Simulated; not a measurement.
# What passes: BN in line between two Au chains

The transmission of BN in line between two Au chains, at zero bias (PBE). The grey steps count the channels that the perfect lead has open at each energy, the most that could pass. Where they leave the plot they lie above its upper end. The atoms stand where they were built, without relaxation. Spin–orbit coupling is left out. Both spins are treated alike.

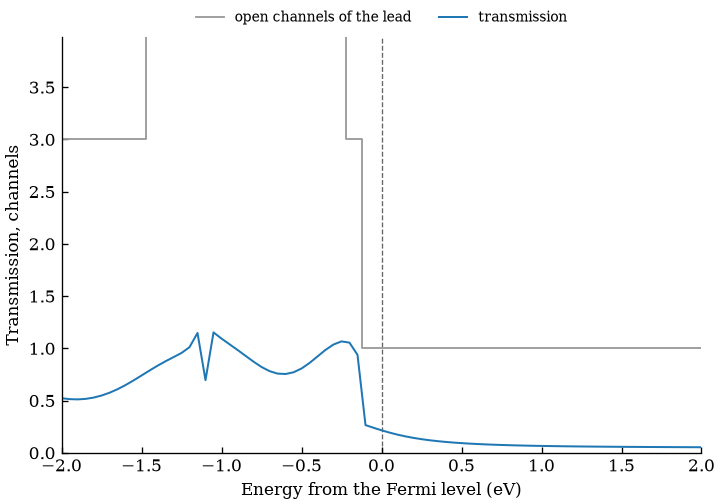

At the Fermi level the lead offers one channel for each spin, of which 0.216 gets through. That makes a conductance of 0.216 G₀ (G₀ = 2e²/h). The leads are straight, evenly spaced chains, which a free chain of such atoms needn't be.

Values given without a source come from calculations.

The run (SCF and transmission, PBE, BAu10N, 12 atoms, k-mesh 1×1×3, cutoff 420 eV) took 3.3 min on 2 threads of Arm Neoverse V1, shared host.
